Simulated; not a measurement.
## Run report: Cu, single-point calculation

Cu (1 atom in the cell), computed with DFT PBEsol, scalar-relativistic, plane waves, PAW, no spin polarisation.

The structure was built on a prototype by a generator; it need not be a known phase. Figures and captions count atoms from 1; the log counts them from 0 in places.

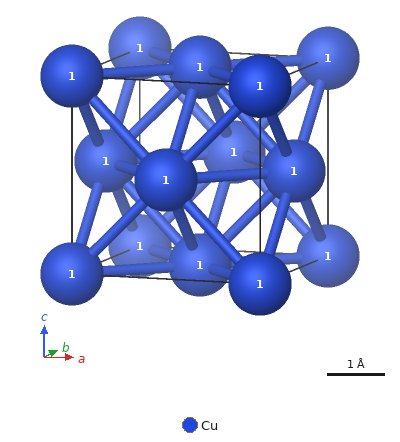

*The input geometry (ball-and-stick view of the cell 4 times as large as that of the calculation, set on its symmetry axes, seen slightly off an axis; atoms are numbered from 1 in the order of the input).*

### Summary

| quantity | value |
| --- | --- |
| outcome | converged |
| space group (tolerance 0.01 Å) | Fm-3m (225) |
| electrons treated | 19 |
| free energy | −6588.7744 eV |
| Fermi energy | 17.504 eV |
| gap on the k-point mesh | none (metallic) |
| pressure | 0.04 GPa |
| largest force (length of the vector) | under 0.001 eV/Å |
| hardware | 1 thread of Intel Xeon @ 2.70GHz, 189 GiB of memory available, shared host |
| wall time | 3.6 s |
| peak memory | 0.34 GiB |

### The input
```yaml
crystal:
  lattice:
    - [0.0, 1.7816860089, 1.7816860089]
    - [1.7816860089, 0.0, 1.7816860089]
    - [1.7816860089, 1.7816860089, 0.0]
  atoms:
    - { symbol: Cu, position: [0.0, 0.0, 0.0] }
basis:
  ecutwfc: 420
kpoints:
  mp_grid: { grid: [20, 20, 20] }
  band_path:
    path:
      - [0.0, 0.0, 0.0]
      - [0.5, 0.0, 0.5]
      - [0.625, 0.25, 0.625]
      - [0.375, 0.375, 0.75]
      - [0.5, 0.5, 0.5]
      - [0.5, 0.25, 0.75]
    npoints: 1
hamiltonian:
  xc: pbesol
scf:
  occupations: { method: gaussian, width: 0.1 }
  n_extra_bands: 4
output:
  forces: true
  stress: true
  eigenvalues: true
  write_density: true
  write_potential: true
  elf: true
  volumetric_format: npy
```

Launched with:
```bash
dft run input.yaml --threads 1 --pin off --max-ram 2560MiB --backend cpu --events-out ev --progress --plain --runs-dir out
```

### Log
```
scf.n_extra_bands = 4 over 10 filled bands (N_el = 19.0): the run solves 14 bands
Engine: dft, x86_64-unknown-linux-gnu
Pseudopotentials: kind: paw
Pseudopotential: Cu, paw, valence charge 19, recommended cutoff 420 eV (normal), Cu.paw
Functional definition: PBEsol
  exchange = pbesol_x
  correlation = pbesol_c
Crystal: 1 atoms, lattice volume = 11.312 Å³
Basis set: ecut = 420 eV, 229 PW (Γ), exchange–correlation on 36×36×36 points (8 copies of the dense FFT grid, shifted against one another)
Bands: 14, of which v1, the nominal top of the filled ones, is band 10 counted from 1 (9 counted from 0)
Symmetry: 48 space group operations
Space group: Fm-3m (ITA 225), of the structure as read, at distance tolerance 2.2e-5 Å
k-points: 256 of 8000
Non-local potential: Cu, projectors of the file, l = 0: 3, l = 1: 2, l = 2: 3, l = 3: 1
PAW form: soft (Blöchl's): semilocal exchange-correlation on the pseudo side does not see the compensation charge
PAW frozen core: Cu, regenerated for the run's functional, and the local potential with it (the file was generated under x = pbe(κ = 0.804, μ = 0.2195149727645171), c = pbe(β = 0.06672455060314922))
PAW one-centre angular grid: Cu, 590 points (default); XC on 64 Gauss nodes
Initial density: superposition of atomic densities (neutral atoms: chi_scale 0, normalization atom), corrected by the library's trained network
Initial wavefunctions: pseudopotential atomic-orbital guess
Functional: x = pbesol(κ = 0.804, μ = 0.12345679012345678), c = pbesol(β = 0.046)
SCF iter   1: F=—  HF=-6588.780134 eV  |F-HF|=—  |Δ(HF+E_count)|=         —  Δρ=2.03e-2  dr2=2.39e-2  ethr=1.77e-3  ⟨swp⟩=5.3  Hψ=17904  notcnv=0
preconditioner: auto → none  [metal: Δε(μ)=0.023 eV  Ē_g=17.435 eV  σ=0.100 eV  W_gap=0.13  n_scr=0 (ndim 8)  ℏωp=36.6 eV  f_vac=0.000  D(μ)=0.28/eV (n_scr^D=0)]
SCF iter   2: F=—  HF=-6588.774417 eV  |F-HF|=—  |Δ(HF+E_count)|=   5.72e-3  Δρ=9.61e-4  dr2=4.55e-5  ethr=1.26e-4  ⟨swp⟩=2.8  Hψ=7630  notcnv=0  defer=93
SCF iter   3: F=—  HF=-6588.774401 eV  |F-HF|=—  |Δ(HF+E_count)|=   1.65e-5  Δρ=9.31e-4  dr2=3.77e-5  ethr=2.40e-7  ⟨swp⟩=2.0  Hψ=5935  notcnv=0  defer=93
SCF iter   4: F=—  HF=-6588.774424 eV  |F-HF|=—  |Δ(HF+E_count)|=   2.32e-5  Δρ=6.38e-5  dr2=1.67e-7  ethr=1.98e-7  ⟨swp⟩=1.0  Hψ=3482  notcnv=0  defer=93
iter 5 did not close the SCF: its close was put off for the readings that it lacked (scf_convergence_deferred on its scf_iter line)
SCF iter   5: F=-6588.774423 eV  HF=-6588.774423 eV  |F-HF|=5.28e-11  |Δ(HF+E_count)|=   3.58e-7  Δρ=2.55e-6  dr2=3.22e-10  ethr=8.77e-10  ⟨swp⟩=2.4  Hψ=5138  notcnv=0  defer=93
SCF iter   6: F=-6588.774423 eV  HF=-6588.774423 eV  |F-HF|=1.82e-12  |Δ(HF+E_count)|=  2.51e-10  Δρ=1.13e-7  dr2=4.42e-13  ethr=1.70e-12  ⟨swp⟩=5.2  Hψ=17899  notcnv=0
SCF 1 converged in 6 iterations: F = -6588.774423 eV  dr2 = 4.42e-13
  greatest PAW one-centre occupation: 1.000 electrons in one spin orbital (limit 2), on the Cu atom at site 0 (counted from 0), in its partial waves of l = 0
```

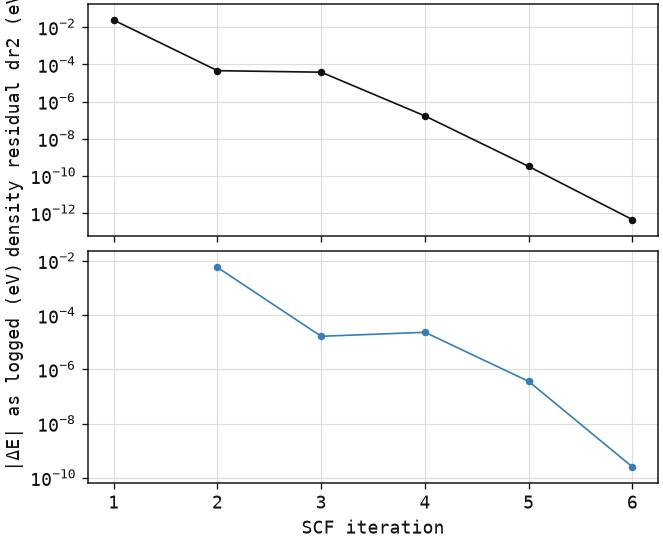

*Convergence of the self-consistent field: density residual dr2 and size of the energy change against the SCF iteration.*

The residual falls at every step.

```
NSCF: frozen V_eff on 6 k-points
SCF converged after 6 iterations
Free energy (F): -6588.774423 eV
Harris-Foulkes:  -6588.774423 eV  (|F-HF|=1.82e-12)
Internal energy: -6588.773091 eV  (E = F + TS)
E sigma→0 (E₀):  -6588.773757 eV
Entropy (-TS):   -0.001332 eV (-1.332 meV/atom)
Fermi energy:    17.503958 eV
--- Per-component energies (eV) ---
  E_band       = -345.452721
  E_kinetic    = 300.650914
  E_local      = -3969.708910  (includes V_loc(G=0)·N_el)
  E_nonlocal   = 391.069285
  E_hartree    = 1748.434489
  E_xc         = -89.406201
  E_vxc        = -115.895848  (∫ρ·V_xc dr)
  E_paw        = -1625.804661  (= ΣΔE_a)
  E_vpaw       = -448.437374  (= ΣTr[D̂ρ^β])
  E_aug_tail   = 0.000217  (compensation charges beyond the density's cutoff)
  E_ewald      = -3344.214428
  E_core_change = 0.206202  (= ΣΔE_core)
  E_smearing   = -0.001332  (= −TS)
  E_closure    = -0.000000  (closes the sum)
  Σ components = -6588.774423   (vs F -6588.774423, Δ=0.00e0)
--- Forces (eV/Å), atoms counted from 1 ---
  atom   1  Cu    -0.00000000     0.00000000    -0.00000000
  max |Σ_I F_I| component: 1.44e-31 eV/Å
--- Stress (GPa, compression-positive) ---
        0.042106       0.000000       0.000000
        0.000000       0.042106       0.000000
        0.000000       0.000000       0.042106
  P = ⅓ Tr σ = 0.0421 GPa (0.421 kbar)
--- Band table (eV; the first three rows and the last of 256) ---
  k-point 0: bands = ["-94.8269", "-52.2782", "-52.2782", "-52.2782", "7.7485", "14.3937", "14.3937", "14.3937", "15.2959", "15.2959", "40.4654", "43.2859", "43.2859", "43.2859"]
  k-point 1: bands = ["-94.8265", "-52.2813", "-52.2786", "-52.2786", "7.8427", "14.3722", "14.4126", "14.4126", "15.2882", "15.2882", "39.9938", "42.0129", "42.9754", "42.9754"]
  k-point 2: bands = ["-94.8252", "-52.2905", "-52.2800", "-52.2800", "8.1228", "14.3127", "14.4634", "14.4634", "15.2708", "15.2708", "38.0097", "41.2870", "42.3768", "42.3768"]
  k-point 255: bands = ["-94.8042", "-52.3640", "-52.3640", "-52.3281", "13.1730", "13.8287", "13.8287", "15.2455", "16.0644", "23.8487", "23.8487", "26.0335", "26.6452", "46.2990"]
```

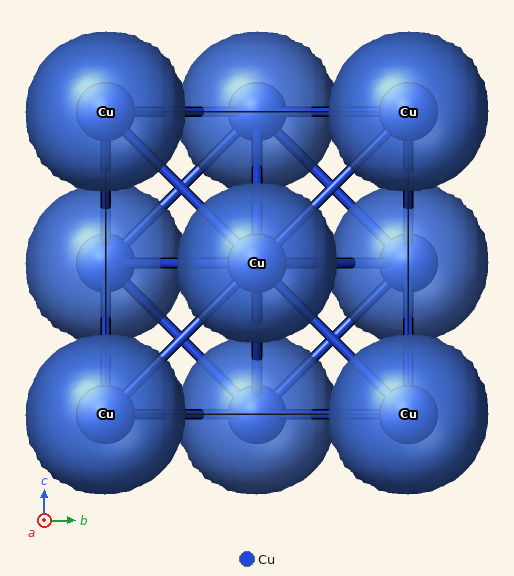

*Isosurface of the valence charge density (pseudo) at 0.5 e/Å³ (blue), seen along the a axis. Sticks mark near contacts. The outline is the cell set on symmetry axes.*

At this value the density breaks into separate islands; it holds about 90 % of the electrons treated as valence (semicore included). It is pinched off along the Cu–Cu (2.52 Å) contacts. On the grid the lowest density along these lines, outside the cores, is 0.29 e/Å³ (Cu–Cu, 2.52 Å). Core electrons are frozen (PAW), so the fields are smoothed inside the atomic spheres.

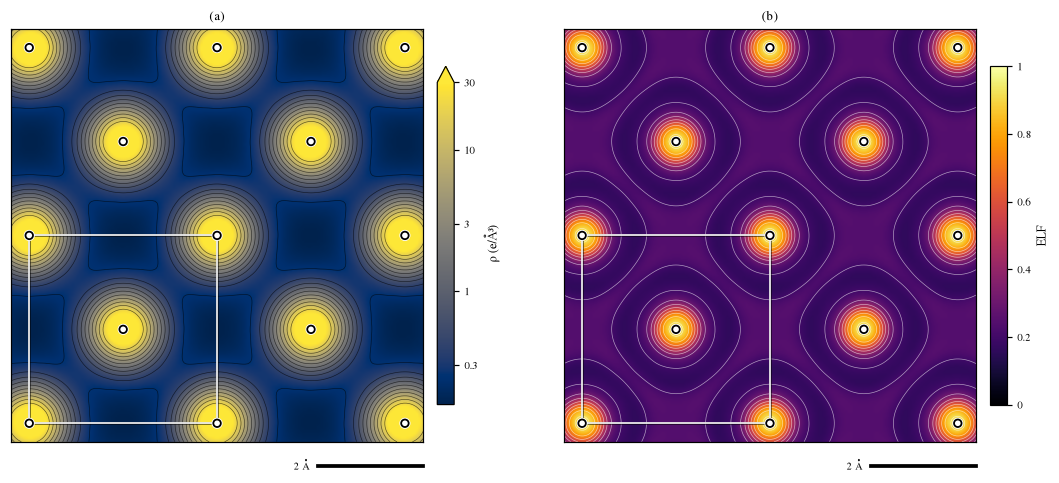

*(a) valence pseudo-density; (b) electron localisation function on the (010) plane of the conventional cell. Circles mark the nuclei in the plane (Cu).*

Atoms in the plane: Cu. Cu–Cu (2.52 Å): the density is about 0.29 e/Å³ at the midpoint; the ELF is about 0.20 at the midpoint; no shared electron pair. Away from the nuclei the density in this plane falls to 0.16 e/Å³ at its lowest. The strong features right at Cu lie inside the PAW spheres (semicore, d or f shells) and say nothing about bonding.
